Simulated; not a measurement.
Ga₃AsP₂: single-point calculation

Ga₃AsP₂ (P6₃mc, 12 atoms in the cell), computed with DFT, PBE, plane waves, PAW, no spin polarisation.

The structure was made by a generator, so it may or may not be a known phase. Figures and captions count atoms from 1; the log counts them from 0 in places.

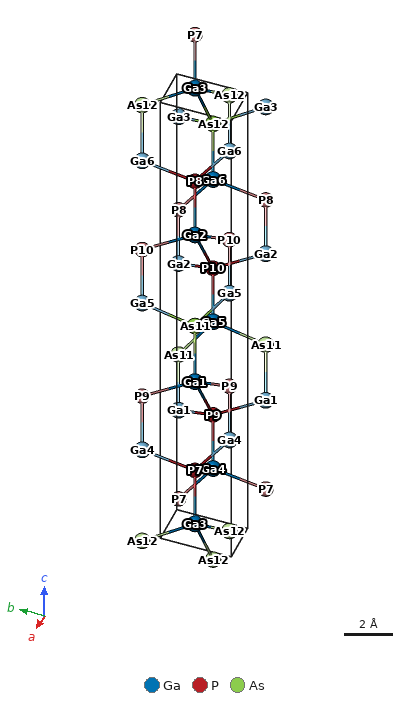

**Figure 1.** The structure as given in the input (ball-and-stick view of the cell of the calculation, seen at an oblique angle; neighbours outside the cell are drawn fainter; atoms are numbered from 1 in the order of the input).

## Input
```yaml
crystal:
  lattice:
    - [3.9358858062, 0.0, 0.0]
    - [-1.9679429031, 3.4085770946, 0.0]
    - [0.0, 0.0, 19.4699405]
  atoms:
    - { symbol: Ga, position: [0.3333333333, 0.6666666667, 0.329958] }
    - { symbol: Ga, position: [0.3333333333, 0.6666666667, 0.666652] }
    - { symbol: Ga, position: [0.3333333333, 0.6666666667, 0.00347] }
    - { symbol: Ga, position: [0.6666666667, 0.3333333333, 0.166652] }
    - { symbol: Ga, position: [0.6666666667, 0.3333333333, 0.50347] }
    - { symbol: Ga, position: [0.6666666667, 0.3333333333, 0.829958] }
    - { symbol: P, position: [0.3333333333, 0.6666666667, 0.126314] }
    - { symbol: P, position: [0.3333333333, 0.6666666667, 0.78988] }
    - { symbol: P, position: [0.6666666667, 0.3333333333, 0.28988] }
    - { symbol: P, position: [0.6666666667, 0.3333333333, 0.626314] }
    - { symbol: As, position: [0.3333333333, 0.6666666667, 0.457726] }
    - { symbol: As, position: [0.6666666667, 0.3333333333, 0.957726] }
basis:
  ecutwfc: 420
  ecutrho_ratio: 12
kpoints:
  mp_grid: { grid: [12, 12, 2] }
hamiltonian:
  xc: pbe
scf:
  occupations: { method: gaussian, width: 0.02 }
output:
  forces: true
  eigenvalues: true
  stress: true
```

Run as:
```bash
dft run input.yaml --threads 4 --pin off --max-ram 8192MiB --backend cpu --events-out ev --progress --plain --runs-dir out
```

## Output
```
Engine: dft, x86_64-unknown-linux-gnu
Pseudopotentials: kind: paw
Pseudopotential: Ga, paw, valence charge 13, recommended cutoff 420 eV (normal), Ga.paw
Pseudopotential: P, paw, valence charge 5, recommended cutoff 420 eV (normal), P.paw
Pseudopotential: As, paw, valence charge 15, recommended cutoff 420 eV (normal), As.paw
Functional definition: PBE
  parameter kappa = 0.804
  parameter beta = 0.06672455060314922
  exchange = pbe_x(kappa = kappa, mu = beta*pi^2/3)
  correlation = pbe_c(beta = beta)
Crystal: 12 atoms, lattice volume = 261.204 Å³
Basis set: ecut = 420 eV, 5165 PW (Γ), exchange–correlation on 96×96×480 points (8 copies of the dense FFT grid, shifted against one another)
Bands: 77, of which v1, the nominal top of the filled ones, is band 64 counted from 1 (63 counted from 0)
Symmetry: 12 space group operations
Space group: P63mc (ITA 186), of the structure as read, at distance tolerance 6.4e-5 Å
k-points: 38 of 288
Non-local potential: Ga, projectors of the file, l = 0: 2, l = 1: 2, l = 2: 3, l = 3: 1
Non-local potential: P, projectors of the file, l = 0: 2, l = 1: 2, l = 2: 2
Non-local potential: As, projectors of the file, l = 0: 2, l = 1: 2, l = 2: 3, l = 3: 1
PAW form: soft (Blöchl's): semilocal exchange-correlation on the pseudo side does not see the compensation charge
PAW one-centre angular grid: Ga, 590 points (default); XC on 64 Gauss nodes
PAW one-centre angular grid: P, 110 points (default); XC on 64 Gauss nodes
PAW one-centre angular grid: As, 590 points (default); XC on 64 Gauss nodes
Initial density: superposition of atomic densities (neutral atoms: chi_scale 0, normalization atom), corrected by the library's trained network
Initial wavefunctions: pseudopotential atomic-orbital guess
Functional: x = pbe(κ = 0.804, μ = 0.2195149727645171), c = pbe(β = 0.06672455060314922)
SCF iter   1: F=—  HF=-35437.735553 eV  |F-HF|=—  |Δ(HF+E_count)|=         —  Δρ=1.48e-3  dr2=1.03e-2  ethr=1.77e-3  ⟨swp⟩=7.0  Hψ=11764  notcnv=0  defer=1
preconditioner: auto → Resta (q_TF=auto, 2.422 Å⁻¹)  ε∞=4.0  [insulator: Δε(μ)=0.905 eV  Ē_g=13.882 eV  σ=0.020 eV  W_gap=1.00  n_scr=68 (ndim 8)  ℏωp=23.9 eV  f_vac=0.044  D(μ)=0.00/eV (n_scr^D=0)  ε∞_Penn≈4.0]
SCF iter   2: F=—  HF=-35437.724973 eV  |F-HF|=—  |Δ(HF+E_count)|=   1.06e-2  Δρ=9.26e-4  dr2=2.28e-3  ethr=8.07e-6  ⟨swp⟩=2.9  Hψ=5923  notcnv=0  defer=260
SCF iter   3: F=—  HF=-35437.724536 eV  |F-HF|=—  |Δ(HF+E_count)|=   4.37e-4  Δρ=3.90e-4  dr2=6.61e-4  ethr=1.78e-6  ⟨swp⟩=2.1  Hψ=4628  notcnv=0  defer=146
automatic band count: iteration 3 solves 74 bands in place of 77: the levels show a gap, and the empty bands left out lie too high to hold charge; the band table lists the bands solved (type scf.n_extra_bands for more)
SCF iter   4: F=—  HF=-35437.724683 eV  |F-HF|=—  |Δ(HF+E_count)|=   1.47e-4  Δρ=1.60e-4  dr2=8.49e-5  ethr=5.16e-7  ⟨swp⟩=2.0  Hψ=3574  notcnv=0  defer=146
SCF iter   5: F=—  HF=-35437.724783 eV  |F-HF|=—  |Δ(HF+E_count)|=   9.95e-5  Δρ=4.58e-5  dr2=8.69e-6  ethr=6.63e-8  ⟨swp⟩=2.0  Hψ=4718  notcnv=0  defer=146
SCF iter   6: F=—  HF=-35437.724790 eV  |F-HF|=—  |Δ(HF+E_count)|=   7.67e-6  Δρ=1.82e-5  dr2=1.26e-6  ethr=6.79e-9  ⟨swp⟩=2.1  Hψ=5106  notcnv=0  defer=146
SCF iter   7: F=—  HF=-35437.724790 eV  |F-HF|=—  |Δ(HF+E_count)|=   1.77e-7  Δρ=6.61e-6  dr2=1.14e-7  ethr=9.83e-10  ⟨swp⟩=2.4  Hψ=5135  notcnv=0  defer=146
SCF iter   8: F=-35437.724790 eV  HF=-35437.724790 eV  |F-HF|=1.28e-8  |Δ(HF+E_count)|=   1.73e-7  Δρ=2.73e-6  dr2=1.93e-8  ethr=7.81e-11  ⟨swp⟩=10.3  Hψ=11982  notcnv=0
SCF 1 converged in 8 iterations: F = -35437.724790 eV  dr2 = 1.93e-8
  greatest PAW one-centre occupation: 0.999 electrons in one spin orbital (limit 2), on the As atom at site 10 (counted from 0), in its partial waves of l = 2
```

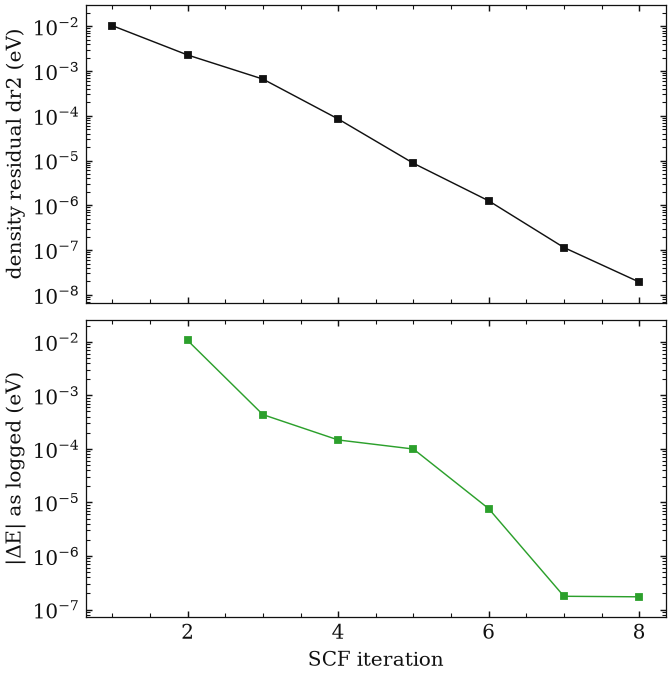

**Figure 2.** Convergence of the self-consistent field: density residual dr2 and size of the energy change against the SCF iteration. The residual falls at every step.

```
SCF converged after 8 iterations
Free energy (F): -35437.724790 eV
Harris-Foulkes:  -35437.724790 eV  (|F-HF|=1.28e-8)
Internal energy: -35437.724790 eV  (E = F + TS)
E sigma→0 (E₀):  -35437.724790 eV
Fermi energy:    7.693848 eV
--- Per-component energies (eV) ---
  E_band       = -910.402027
  E_kinetic    = 1177.789992
  E_local      = -17943.610961  (includes V_loc(G=0)·N_el)
  E_nonlocal   = 1343.989935
  E_hartree    = 8648.209675
  E_xc         = -816.696763
  E_vxc        = -746.684902  (∫ρ·V_xc dr)
  E_paw        = -17883.699893  (= ΣΔE_a)
  E_vpaw       = -2038.307690  (= ΣTr[D̂ρ^β])
  E_aug_tail   = -0.000002  (compensation charges beyond the density's cutoff)
  E_ewald      = -9963.706773
  E_smearing   = -0.000000  (= −TS)
  E_closure    = 0.000000  (closes the sum)
  Σ components = -35437.724790   (vs F -35437.724790, Δ=0.00e0)
--- Forces (eV/Å), atoms counted from 1 ---
  atom   1  Ga    -0.00000000    -0.00000000    -0.00013119
  atom   2  Ga    -0.00000000    -0.00000000     0.00139822
  atom   3  Ga     0.00000000    -0.00000000    -0.00282044
  atom   4  Ga     0.00000000     0.00000000     0.00139822
  atom   5  Ga     0.00000000     0.00000000    -0.00282044
  atom   6  Ga    -0.00000000     0.00000000    -0.00013119
  atom   7  P      0.00000000    -0.00000000     0.00063950
  atom   8  P     -0.00000000    -0.00000000    -0.00032446
  atom   9  P     -0.00000000     0.00000000    -0.00032446
  atom  10  P      0.00000000     0.00000000     0.00063950
  atom  11  As     0.00000000    -0.00000000     0.00123674
  atom  12  As     0.00000000     0.00000000     0.00123674
  max |Σ_I F_I| component: 3.27e-6 eV/Å
--- Stress (GPa, compression-positive) ---
        0.009430       0.000000       0.000000
        0.000000       0.009430       0.000000
        0.000000       0.000000       0.005171
  P = ⅓ Tr σ = 0.0080 GPa (0.080 kbar)
--- Band table (eV; the first three rows and the last of 38) ---
  k-point 0: bands = ["-27.7709", "-27.7709", "-27.7652", "-27.7652", "-27.7652", "-27.7652", "-27.7535", "-27.7535", "-27.7535", "-27.7535", "-7.6525", "-7.6501", "-7.6128", "-7.6094", "-7.5936", "-7.5936", "-7.5936", "-7.5936", "-7.5721", "-7.5721", "-7.5720", "-7.5720", "-7.5250", "-7.5250", "-7.5250", "-7.5250", "-7.4987", "-7.4987", "-7.4986", "-7.4986", "-7.4647", "-7.4635", "-7.4202", "-7.4202", "-7.4201", "-7.4201", "-7.3483", "-7.3483", "-7.3483", "-7.3483", "-5.2992", "-5.0373", "-4.9057", "-4.2155", "-3.9967", "-3.4392", "0.5755", "1.7847", "1.9384", "4.3924", "4.6015", "5.8482", "5.8482", "5.9566", "5.9566", "6.2928", "6.2928", "6.5494", "6.5494", "6.9343", "7.0704", "7.0704", "7.2456", "7.2456", "8.1418", "8.2104", "8.3428", "8.7191", "9.1546", "9.4728", "10.6925", "10.6925", "10.9329", "10.9329"]
  k-point 1: bands = ["-27.7709", "-27.7709", "-27.7652", "-27.7652", "-27.7652", "-27.7652", "-27.7535", "-27.7535", "-27.7535", "-27.7535", "-7.6514", "-7.6514", "-7.6110", "-7.6110", "-7.5936", "-7.5936", "-7.5936", "-7.5936", "-7.5721", "-7.5721", "-7.5721", "-7.5721", "-7.5250", "-7.5250", "-7.5250", "-7.5250", "-7.4986", "-7.4986", "-7.4986", "-7.4986", "-7.4641", "-7.4641", "-7.4201", "-7.4201", "-7.4201", "-7.4201", "-7.3483", "-7.3483", "-7.3483", "-7.3483", "-5.2193", "-5.2193", "-4.5887", "-4.5887", "-3.6414", "-3.6414", "0.9387", "0.9387", "3.0958", "3.0958", "5.8926", "5.8926", "5.8926", "5.8926", "5.9425", "5.9425", "6.4198", "6.4198", "6.4198", "6.4198", "7.1690", "7.1690", "7.1690", "7.1690", "8.2151", "8.2151", "8.8584", "8.8584", "9.1066", "9.1066", "10.7800", "10.7800", "10.7800", "10.7800"]
  k-point 2: bands = ["-27.7709", "-27.7709", "-27.7652", "-27.7652", "-27.7652", "-27.7652", "-27.7535", "-27.7535", "-27.7534", "-27.7534", "-7.6540", "-7.6517", "-7.6139", "-7.6105", "-7.5949", "-7.5946", "-7.5917", "-7.5916", "-7.5725", "-7.5725", "-7.5699", "-7.5699", "-7.5261", "-7.5259", "-7.5247", "-7.5247", "-7.5003", "-7.5001", "-7.4984", "-7.4983", "-7.4639", "-7.4628", "-7.4216", "-7.4215", "-7.4181", "-7.4181", "-7.3496", "-7.3496", "-7.3482", "-7.3482", "-5.2243", "-4.9644", "-4.8339", "-4.1491", "-3.9314", "-3.3795", "0.6138", "1.7948", "1.9465", "4.2815", "4.4679", "5.2480", "5.4009", "5.6959", "5.7108", "5.8266", "6.1616", "6.1784", "6.3978", "6.4427", "6.5684", "6.8543", "6.9442", "7.1415", "8.6804", "8.8051", "8.8598", "9.2856", "9.5458", "9.9240", "10.5979", "10.7283", "10.8638", "10.9202"]
  k-point 37: bands = ["-27.7699", "-27.7699", "-27.7655", "-27.7655", "-27.7652", "-27.7652", "-27.7527", "-27.7527", "-27.7526", "-27.7526", "-7.6786", "-7.6786", "-7.6456", "-7.6456", "-7.6106", "-7.6106", "-7.5755", "-7.5755", "-7.5505", "-7.5505", "-7.5491", "-7.5491", "-7.5261", "-7.5261", "-7.5234", "-7.5234", "-7.5059", "-7.5059", "-7.5013", "-7.5013", "-7.4820", "-7.4820", "-7.4046", "-7.4046", "-7.3975", "-7.3975", "-7.3545", "-7.3545", "-7.3531", "-7.3531", "-3.0120", "-3.0120", "-2.7597", "-2.7597", "-2.7246", "-2.7246", "0.5555", "0.5555", "0.8415", "0.8415", "1.0159", "1.0159", "2.7496", "2.7496", "3.3854", "3.3854", "4.2433", "4.2433", "4.4074", "4.4074", "4.4852", "4.4852", "5.4643", "5.4643", "9.4050", "9.4050", "9.7869", "9.7869", "11.0802", "11.0802", "11.1819", "11.1819", "11.9195", "11.9195"]
```

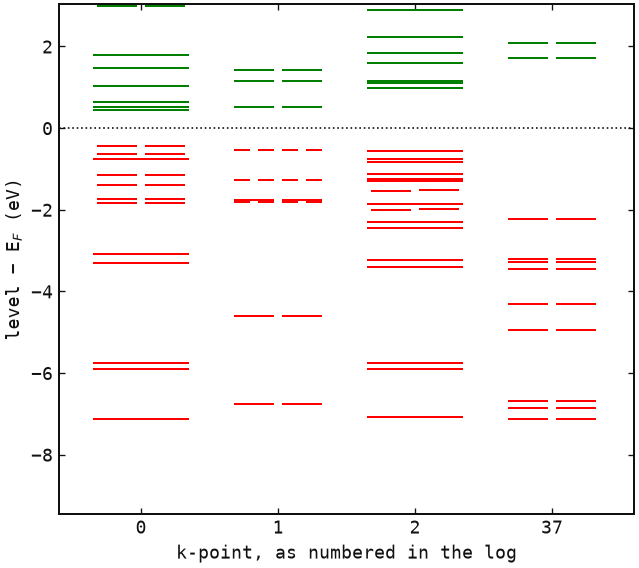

**Figure 3.** Kohn–Sham levels near the Fermi level (dotted) at the few k-points that the log prints; levels within 0.02 eV of each other stand side by side. Among these points the highest filled and lowest empty levels are 0.90 eV apart, which is the gap on the mesh.

## Key numbers

| quantity | value |
| --- | --- |
| outcome | converged |
| space group (tolerance 0.01 Å) | P6₃mc (186) |
| electrons treated | 128 |
| free energy | −35437.7248 eV |
| Fermi energy | 7.694 eV |
| gap on the k-point mesh | 0.90 eV |
| pressure | 0.01 GPa |
| largest force (length of the vector) | 0.003 eV/Å |
| hardware | 4 threads of Intel Xeon @ 2.90GHz (Ice Lake), 64 GiB of memory available, shared host |
| wall time | 16 s (CPU time 61 s) |
| peak memory | 1.4 GiB |

## Notes

Settings chosen away from the usual ones: basis.ecutrho_ratio set to 12.
